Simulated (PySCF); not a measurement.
```xyz
17
charge 0, multiplicity 1
C     3.3846   -0.1556   -0.0145
N     2.0247    0.2363    0.1503
C     1.1052   -0.6254    0.1052
C    -0.2979   -0.2600    0.2642
C    -0.6930    1.0592    0.4969
C    -2.0415    1.3311    0.6336
C    -2.9478    0.2852    0.5333
C    -2.4542   -0.9909    0.2998
N    -1.1707   -1.2619    0.1698
H     3.9345    0.1387    0.8812
H     3.8002    0.4045   -0.8536
H     3.5175   -1.2320   -0.1900
H     1.2845   -1.6964   -0.0590
H     0.0606    1.8266    0.5633
H    -2.3843    2.3402    0.8143
H    -4.0091    0.4523    0.6320
H    -3.1204   -1.8400    0.2128
```

Work out the structure from the coordinates.

It has 17 atoms: 7 carbon, 8 hydrogen and 2 nitrogen (C₇H₈N₂). SMILES: `C/N=C/c1ccccn1`. Independent rings (smallest set): 1 of 6 members, 1 of them aromatic. Among its groups: imine. Coordination: 1 C tetrahedral; 2 N bent; 6 C trigonal planar.

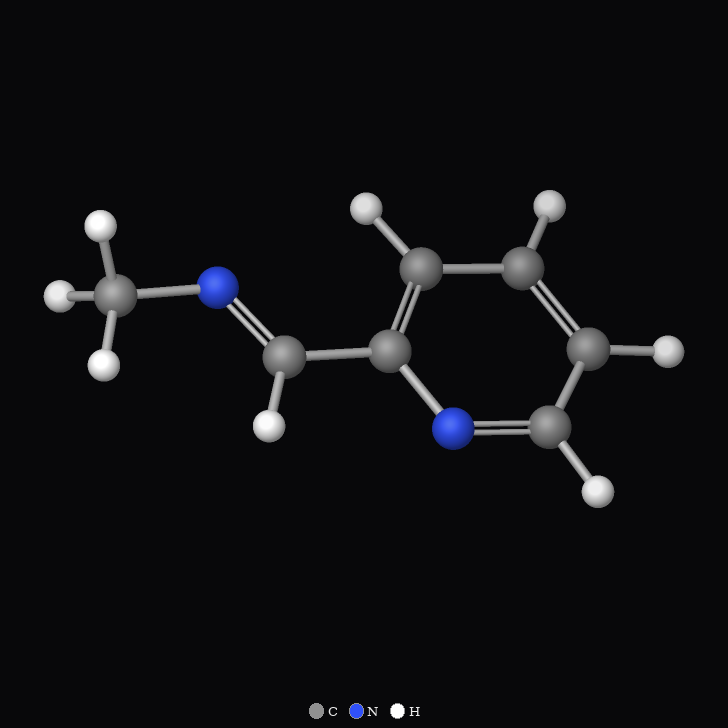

(Drawn from a calculation with PySCF.)

Time and hardware: the TDDFT PBE0/def2-SVPD run behind this (17 atoms in its input) took 53 s (wall time) on one thread (processor not recorded).
